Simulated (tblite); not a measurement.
## C$_{5}$H$_{8}$F$_{4}$Si: frequency calculation

- system: C$_{5}$H$_{8}$F$_{4}$Si
- method: GFN2-xTB harmonic vibrations, gas phase (tblite 0.8.0)

It belongs to a series of runs on one base structure; here: H on C replaced by CF3.

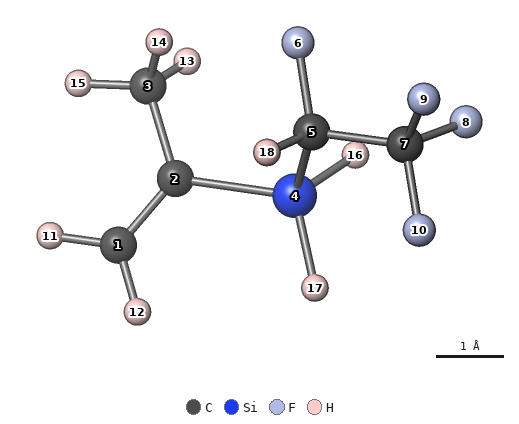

The structure (ball-and-stick view, seen at a tilt; atoms are numbered from 1 in the order of the input). Bond lengths as drawn: C–C 1.33 to 1.51 Å, C–F 1.34 to 1.38 Å, C–H 1.08 to 1.09 Å, C–Si 1.89 to 1.94 Å and H–Si 1.46 Å.

Input file
```
{"job": {"kind": "ir", "xc": "GFN2-xTB", "basis": "xTB"}, "charge": 0, "multiplicity": 1}
C     -2.414773    -0.985017     0.689947
C     -1.575116    -0.181818     0.046195
C     -1.956473     1.226092    -0.305442
Si     0.140927    -0.760563    -0.485637
C      1.409170     0.308566     0.522693
F      1.278307     1.641545     0.194671
C      2.821571    -0.117556     0.201971
F      3.091723    -0.079242    -1.109376
F      3.764871     0.613809     0.808518
F      3.017648    -1.390413     0.592269
H     -3.398103    -0.658691     0.992995
H     -2.157068    -2.000077     0.938993
H     -1.908979     1.370474    -1.383670
H     -1.261925     1.931206     0.147293
H     -2.963428     1.456171     0.035184
H      0.409259    -0.461814    -1.892034
H      0.411218    -2.146154    -0.107479
H      1.282411     0.239798     1.607947
```

The first line tells a small driver script what to run in tblite; the rest is the geometry in Å.

Machine: 1 CPU thread, shared host.

Run as:
```bash
OMP_NUM_THREADS=1 python <driver script> task.json out
```

What the program printed
```
mode    cm-1     km/mol
  1      14.2      0.24
  2      36.9      0.85
  3      51.6      0.45
  4      86.5      1.10
  5     131.6      4.01
  6     143.8      0.99
  7     199.5      2.60
  8     220.1      4.60
  9     251.2      0.53
 10     307.5     10.12
 11     382.7      7.66
 12     387.9     10.60
 13     398.3     16.92
 14     472.0      4.97
 15     485.5     57.22
 16     513.5     35.43
 17     588.7     27.89
 18     621.9     44.96
 19     648.2      5.85
 20     677.1      5.84
 21     707.5     19.64
 22     733.6    178.65
 23     743.4    276.72
 24     856.0     25.85
 25     914.1     33.09
 26     961.9      9.44
 27    1013.7     16.08
 28    1032.5    230.13
 29    1038.4      0.19
 30    1060.5    166.61
 31    1069.7    152.83
 32    1182.6     78.57
 33    1190.8    220.18
 34    1216.7      5.66
 35    1274.9     35.87
 36    1399.5      7.89
 37    1417.9      1.55
 38    1474.5      8.29
 39    1480.7      7.66
 40    1673.0      6.70
 41    2291.2    203.26
 42    2300.4    278.86
 43    2942.5     19.30
 44    3013.1     18.36
 45    3030.3     11.21
 46    3034.6     25.73
 47    3079.1     30.03
 48    3118.1     31.97
```

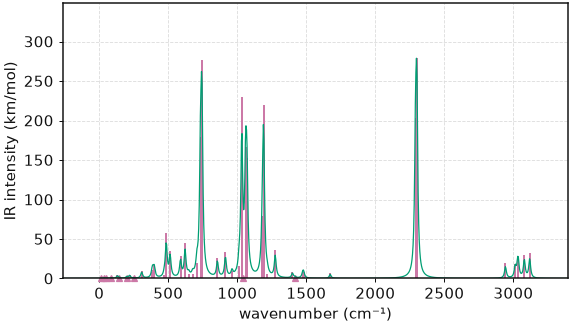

Harmonic infrared spectrum, unscaled: sticks (degenerate modes added up, dark ones marked on the axis) with a Lorentzian envelope of 16 cm⁻¹ full width, scaled to the tallest stick. 48 modes from 14 to 3118 cm⁻¹, none imaginary. The strongest line is at 2300 cm⁻¹ (279 km/mol).

Key numbers

- outcome: converged
- total energy: −963.7037 eV
- zero-point energy: 74.1520 kcal/mol
- wall time: 0.62 s
- peak memory: 0.18 GiB

Hardware used: one thread of Intel Xeon 6975P-C. The machine was shared with other jobs.
